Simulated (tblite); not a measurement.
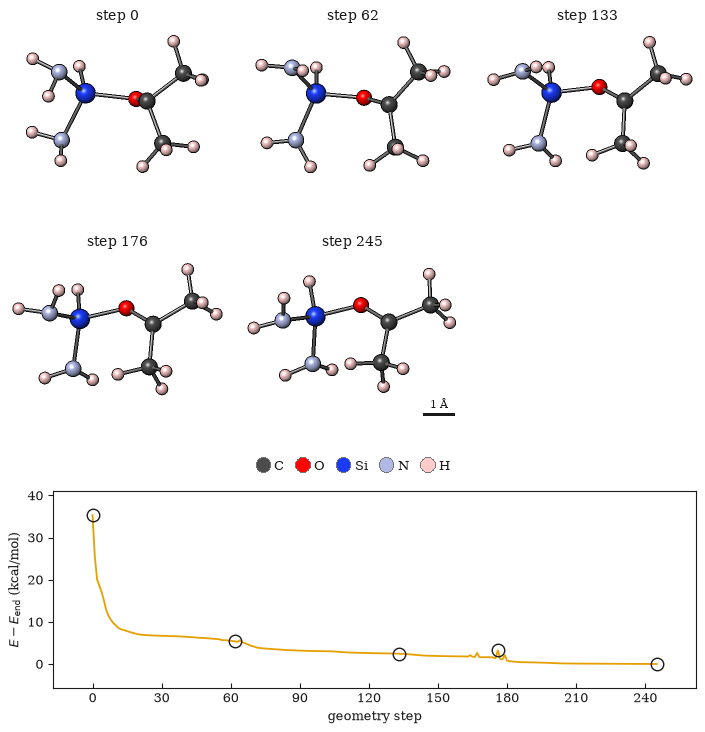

Frames of a relaxation of C3H11N2OSi (multiplicity 2), marked on the history of the run. The picture is a ball-and-stick view, seen at a tilt.

The calculation used GFN2-xTB geometry optimisation, gas phase in tblite 0.8.0. 

**What happens along the run?**

An H atom moves most after the best rigid fit: 2.10 Å. Largest moves by element: H 2.10 Å, O 0.86 Å, N 0.85 Å, C 0.63 Å, Si 0.29 Å. Near-neighbour distances that change, for instance: O–Si 1.700 → 1.620 Å, N–Si 1.792 → 1.728 Å, C–O 1.402 → 1.352 Å, H–N 1.055 → 1.006 Å. Bond angles that change, for instance: C–O–Si 113.2° → 135.6°, C–C–C 105.7° → 121.5°, Si–N–H 105.1° → 118.7°. Among other motions, groups turn about O–Si by about 40°. After 245 geometry steps the energy has fallen by 35.3 kcal/mol. Cost: 1.4 s on 1 thread of Arm Neoverse V2, on a shared host. From step 0 to 62: an H atom moves most (1.10 Å), energy −30.0 kcal/mol. From step 62 to 133: H atoms move most (0.55 Å), energy −2.92 kcal/mol. From step 133 to 176: an N atom moves most (0.56 Å), energy +0.79 kcal/mol. From step 176 to 245: an H atom moves most (0.65 Å), energy −3.24 kcal/mol.

```tsv
step	E − E(0), kcal/mol
0	0.00
1	-9.92
2	-15.32
3	-16.82
4	-18.32
5	-20.36
6	-22.64
7	-23.97
8	-24.89
9	-25.59
10	-26.14
22	-28.44
35	-28.73
47	-29.12
59	-29.78
72	-31.49
84	-32.03
97	-32.26
109	-32.56
121	-32.76
134	-32.91
146	-33.39
158	-33.49
171	-33.72
183	-34.80
196	-35.03
208	-35.23
220	-35.26
233	-35.29
245	-35.34
```
